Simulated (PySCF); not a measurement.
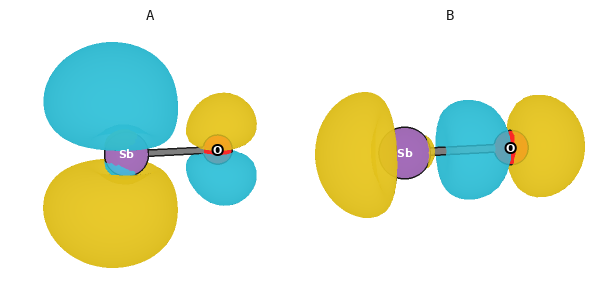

SbO (charge −1, triplet). Two frontier α-spin orbitals, each drawn at the value that holds 80 % of its norm (yellow and cyan are the two phases), in no order; of a degenerate pair one member is drawn.

Core potentials replace the inner electrons of Sb.

Computed with PySCF 2.14.0, PBE0/def2-SVPD, non-relativistic Hamiltonian with scalar-relativistic core potentials where named, at a bond length of 1.919 Å.

Q: Label each orbital by symmetry, say whether it is occupied, and order them by energy.

A: Orbital B: σ, occupied in this spin, −2.87 eV; shared between the atoms (Sb 40 %, O 60 %).
Orbital A: π, occupied in this spin, 0.38 eV; mainly on Sb (85 %).
